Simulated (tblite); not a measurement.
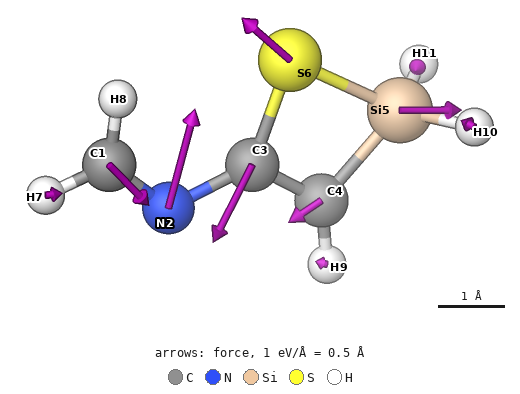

Starting geometry of C3H5NSSi with the computed forces as purple arrows. A ball-and-stick model, seen at a tilt.

These are results of tblite 0.8.0, GFN2-xTB geometry optimisation, gas phase, not measurements. 

**Is this structure relaxed? If not, where do the atoms go?**

It isn't relaxed: the largest force vector, on N2, is 3.38 eV/Å. The final displacements follow the starting forces only in part (cosine between the two patterns 0.53). The largest move after the best rigid fit is that of H9, 0.14 Å. By element the largest moves are H 0.14 Å, N 0.10 Å, S 0.08 Å, C 0.08 Å, Si 0.04 Å. Near-neighbour distances that change, for instance: N2–C3 1.460 → 1.350 Å, Si5–S6 2.099 → 2.190 Å, C3–S6 1.774 → 1.817 Å, Si5–H11 1.492 → 1.453 Å. Bond angles that change, for instance: N2–C3–S6 131.5° → 125.2°, C1–N2–C3 116.9° → 122.1°, Si5–C4–H9 131.8° → 137.0°. The energy falls by 0.457 eV in 32 geometry steps.

Timing: the GFN2-xTB geometry optimisation behind this (11 atoms in its input) needed 0.3 s on one thread of Arm Neoverse N1, with a peak memory of 0.18 GiB. The host was shared with other jobs, which can slow a run.
